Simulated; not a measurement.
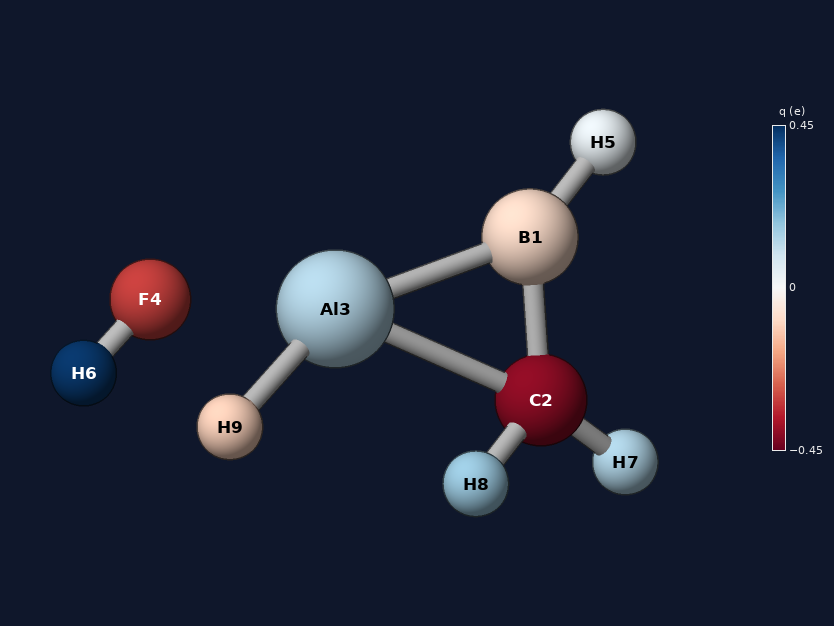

Atoms are coloured by their Mulliken charges. Computed geometry: PBE0-D4/def2-TZVP optimisation. No frequency run is at hand to confirm it as a minimum. Properties computed with RKS PBE0-D4/def2-TZVP.

List the Mulliken charges.

| atom | value (e) |
| --- | --- |
| B1 | −0.08 |
| C2 | −0.40 |
| Al3 | 0.13 |
| F4 | −0.31 |
| H5 | 0.03 |
| H6 | 0.43 |
| H7 | 0.14 |
| H8 | 0.17 |
| H9 | −0.10 |

Mulliken values depend strongly on the basis set and can even reverse the polarity of a bond.

Time and hardware: the PBE0-D4/def2-TZVP run behind this (9 atoms in its input) needed 52 s (wall time) on 2 threads of Arm Neoverse V2. The host was shared with other jobs. The program was a development build.
